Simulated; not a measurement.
# Calculations on ZrH4O3BrF

## 1. Relaxation

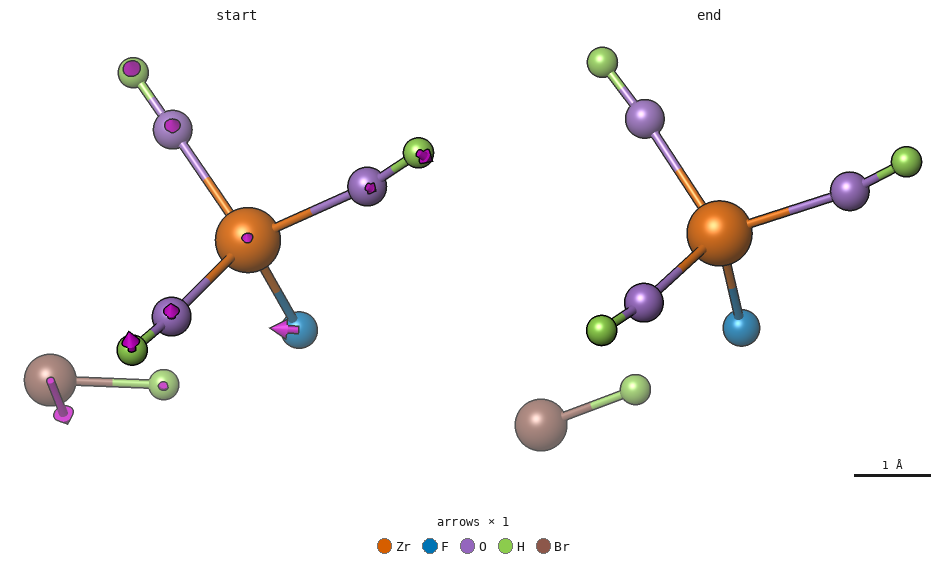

The structure of ZrH$_{4}$O$_{3}$BrF before (left) and after (right) a relaxation, at one scale. The purple arrows give the displacements, at their true length.

A ball-and-stick model, seen from a free direction.

The run was meant to prepare an end point of a later path (reaction) calculation, from a guessed geometry; whether the relaxed structure still is that end point isn't judged here.

The calculation used RKS revPBE/def2-SVP. (no spin polarisation; force threshold 0.03 eV/Å; at most 50 steps)

What changed between the two?

The largest move after the best rigid fit is that of the Br atom, 0.96 Å. By element the largest moves are Br 0.96 Å, F 0.41 Å, H 0.33 Å, O 0.26 Å, Zr 0.14 Å. Near-neighbour distances that change, for instance: H–Zr 3.181 → 3.416 Å, Br–H 1.506 → 1.452 Å, F–Zr 1.975 → 1.968 Å. Among the angles between lasting bonds that change: F–Zr–O 105.1° → 108.5°, O–Zr–O 113.4° → 110.7°, Zr–O–H 175.7° → 173.6°. Over 8 geometry steps the energy falls by 11.4 kJ/mol. Largest force component: 0.82 eV/Å at the start, 0.02 eV/Å at the end.

## 2. Relaxation

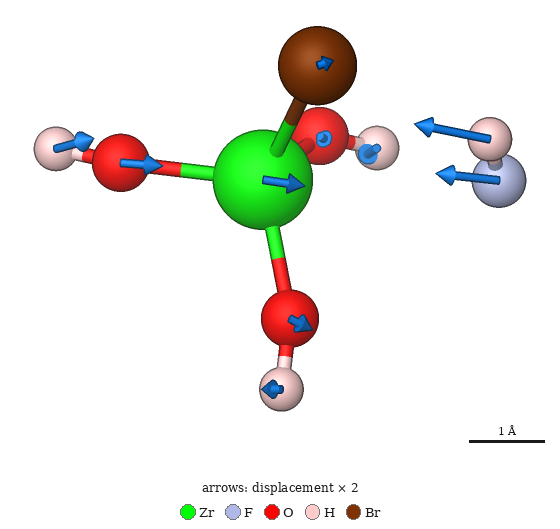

This is a relaxation of ZrH$_{4}$O$_{3}$BrF. The starting structure is drawn; blue arrows show the displacements, magnified 2 times. The two geometries are superimposed by the best rigid fit.

The picture is a ball-and-stick view, seen at a tilt.

The run was meant to prepare an end point of a later path (reaction) calculation, from a guessed geometry; whether the relaxed structure still is that end point isn't judged here.

These are results of an electronic-structure code, RKS revPBE/def2-SVP, not measurements. (no spin polarisation; force threshold 0.03 eV/Å; at most 50 steps)

Describe the change and its energy.

Answer. The energy falls by 0.183 eV in 12 accepted moves (14 points after the start). Largest force component: 0.55 eV/Å at the start, 0.019 eV/Å at the end. The line search rejected the trial steps at points 6, 8 of the run, counted from 0. An H atom moves most after the best rigid fit: 0.55 Å. By element the largest moves are H 0.55 Å, F 0.46 Å, O 0.30 Å, Zr 0.30 Å, Br 0.12 Å. Near-neighbour distances that change, for instance: F–Zr 3.177 → 2.489 Å, Br–H 2.745 → 2.121 Å, H–Zr 3.245 → 2.626 Å, F–H 0.932 → 0.979 Å. New bonds form, among them: F–Zr (3.18 → 2.49 Å). Among the angles between lasting bonds that change: Zr–O–H 162.3° → 147.9°, O–Zr–Br 105.4° → 98.0°, O–Zr–Br 113.1° → 117.9°. The run took 40 s on 4 threads of Intel(R) Xeon(R) Platinum 8259CL CPU @ 2.50GHz (Skylake/Cascade Lake) (shared host), peak memory 0.23 GiB.

Limits of the set-up: the start holds two separate molecules, 2.7 Å apart at their closest, whose relative position is a soft coordinate and is computed without a dispersion correction.

## 3. Path

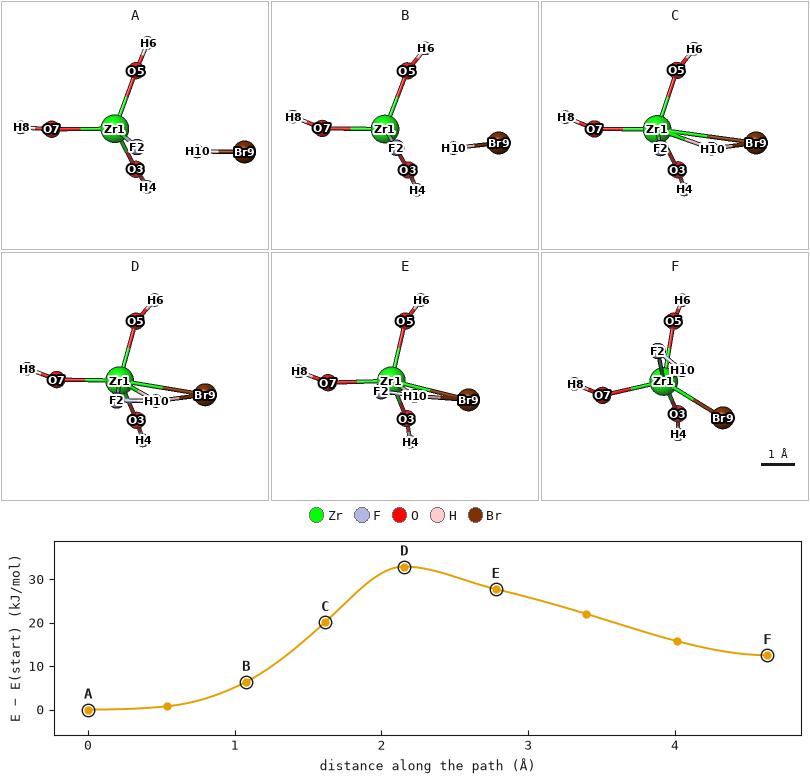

NEB run on ZrH₄O₃BrF. Images are numbered from 0 (start) to 8 (end). Frames A to F are images 0, 2, 3, 4, 5, 8. The picture is a ball-and-stick view, seen at a tilt.

Theory: RKS revPBE/def2-SVP. Run with 7 movable images; climbing image; force threshold 0.05 eV/Å; iteration limit 60; starting path through a guess of the saddle point.

Q: Describe the mechanism and the energy profile.

A: Breaking: Br9–H10 (1.45 → 1.68 at the top → 2.12 Å). Forming: F2–H10 (1.90 → 1.20 at the top → 0.98 Å), Zr1–Br9 (4.62 → 3.02 at the top → 2.69 Å). The energy climbs by 32.9 kJ/mol to image 4 and then falls by 20.4 kJ/mol, so the end point sits at +12.5 kJ/mol. The band converged in 34 iterations. The largest component of the band force went from 12 to 0.05 eV/Å. The climbing image converged on the top of the path. Its vibrational analysis gives 2 imaginary modes over 30i cm⁻¹, so it isn't confirmed as a transition state.
